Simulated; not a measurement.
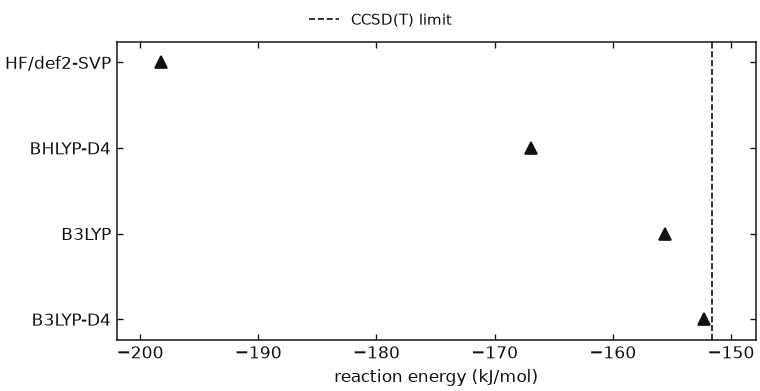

Electronic reaction energy of KNH₂ ([NH2][K]) + SiH₄S₂O (O[SiH](S)S) → KHS ([SH][K]) + SiNH₅SO (N[SiH](O)S) (SMILES in brackets) at several levels (functionals in def2-TZVPP unless a basis is named), isolated molecules at PBE0-D4 triple-zeta geometries, minima by their frequencies, no zero-point or thermal terms. The line is frozen-core CCSD(T) at the basis limit (MP2 extrapolated from triple and quadruple zeta, plus CCSD(T) less MP2 in a smaller set). No dispersion term is added to B3LYP. The distance of HF/def2-SVP to the limit includes basis error. The limit lies 4.2 kJ/mol from CCSD(T)/def2-TZVPP, so the line itself is uncertain by a part of that.

> Which level comes closest to the line (CCSD(T) limit), and which misses most?

Closest B3LYP-D4 (−152.3 kJ/mol), against −151.6 kJ/mol; farthest HF/def2-SVP (−198.2 kJ/mol).

> Give the values.

| level | kJ/mol | less CCSD(T) limit |
| --- | --- | --- |
| HF/def2-SVP | −198.2 | −46.6 |
| BHLYP-D4 | −166.9 | −15.3 |
| B3LYP | −155.6 | −3.9 |
| B3LYP-D4 | −152.3 | −0.7 |
| CCSD(T) limit | −151.6 | 0.0 |

Note: no scalar relativity up to krypton; outer-core shells are correlated without core-valence functions, which makes the correlated values less sure.
